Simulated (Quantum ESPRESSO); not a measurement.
# Bands of Cl-SiSi-Cl chair, 1 layer along high-symmetry lines

Cl-SiSi-Cl chair, 1 layer, a = 3.944 Å in the plane. The plot shows bands taken from a PBE calculation by Quantum ESPRESSO. Dots are the computed points. Zero is the top of the valence band.

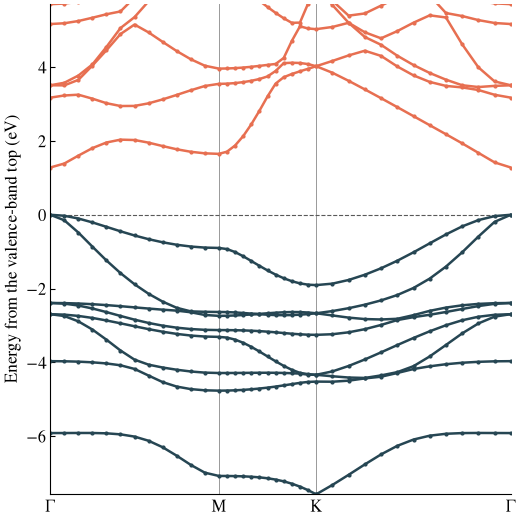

Both band edges lie at Γ on this path. The smallest gap on the path, 1.28 eV, is a vertical one to within 0.01 eV. The uppermost set of filled bands, seven in number, spans 4.8 eV on these lines. PBE as a rule gives too small a gap, so the measured one is probably larger.

| point | highest filled (eV) | lowest empty (eV) | difference (eV) |
| --- | --- | --- | --- |
| Γ | 0.00 | 1.28 | 1.28 |
| M | −0.90 | 1.65 | 2.55 |
| K | −1.91 | 4.02 | 5.93 |

Wall times in the study that this comes from, which may hold more runs than are used here (Quantum ESPRESSO's pw.x, PBE, SiCl, 4 atoms, cutoff 40 Ry), all on 4 MPI ranks of Intel Xeon Platinum 8488C (Sapphire Rapids), shared host:

| run | k-mesh | wall time |
| --- | --- | --- |
| SCF | 12×12×1 | 20 s |
| bands at fixed density | – | 27 s |

Each time is that of one step. Some steps read the files of earlier runs, which need not all be listed here.

[This study's Quantum ESPRESSO runs used version 7.5.]
